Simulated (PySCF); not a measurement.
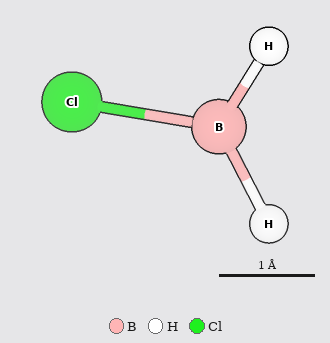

Figure 1. The structure (ball-and-stick view, seen at a tilt). Bond lengths as drawn: B–Cl 1.67 Å and B–H 1.17 Å.

# Single-point calculation of BH$_{2}$Cl (charge +1)

- system: BH$_{2}$Cl, charge +1, multiplicity 2
- method: RPA (BP86)/ANO-RCC-VDZP, UKS, sfX2C (PySCF 2.14.0)

The geometry is that of the parent species in another charge or spin state. The geometry comes from this level: GFN2-xTB.

Input (job.py):
```python
from pyscf import gto, dft
from pyscf.gw.urpa import URPA

mol = gto.M(
    atom='''
B      0.130977     0.216222    -0.000775
H      2.343430     0.133641     0.029366
H     -0.967785     2.138395    -0.035810
Cl    -1.506641    -2.488278     0.007238
''',
    unit='bohr',
    max_memory=1860,
    charge=1,
    verbose=3,
    basis='ano-rcc-vdzp',
    spin=1,
)

myscf = dft.UKS(mol, xc='bp86')
myscf = myscf.x2c()
myscf.conv_tol = 1e-10
myscf.grids.level = 4
myscf.kernel()
if not myscf.converged:
    myscf = myscf.newton().run(myscf.mo_coeff, myscf.mo_occ)

rpa = URPA(myscf, frozen=6)
rpa.kernel()
e_exx = myscf.to_hf().energy_tot(myscf.make_rdm1())
e_tot = e_exx + rpa.e_corr
print('E = %.10f Eh' % e_tot)
```

Run on 1 thread of Arm Neoverse V1, 24 GiB of memory available, shared host.

Command:
```bash
OMP_NUM_THREADS=1 python job.py
```

What the program printed:
```
WARN: HOMO -0.322091556846354 >= LUMO -0.322091556846353

converged SCF energy = -487.351178616969  <S^2> = 0.75221741  2S+1 = 2.0022162

WARN: Even tempered Gaussians are generated as DF auxbasis for  H B Cl

WARN: Destination object of to_hf/to_ks method is not an X2C object. Convert dst to X2C object.

E(URPA) = -486.779045663861  E_corr = -0.393377502323688  E_hf = -486.385668161537

WARN: Destination object of to_hf/to_ks method is not an X2C object. Convert dst to X2C object.

E = -486.7790528028 Eh
```

Summary:

| quantity | value |
| --- | --- |
| outcome | converged |
| total energy | −486.779053 hartree |
| SCF energy | −487.351179 hartree |
| correlation energy | −0.393378 hartree |
| basis functions | 42 |
| ⟨S²⟩ | 0.752 |
| wall time | 8.7 s |
| peak memory | 0.25 GiB |

Notes:

The record of the run, not the program, notes: dipole of an ion depends on the origin.
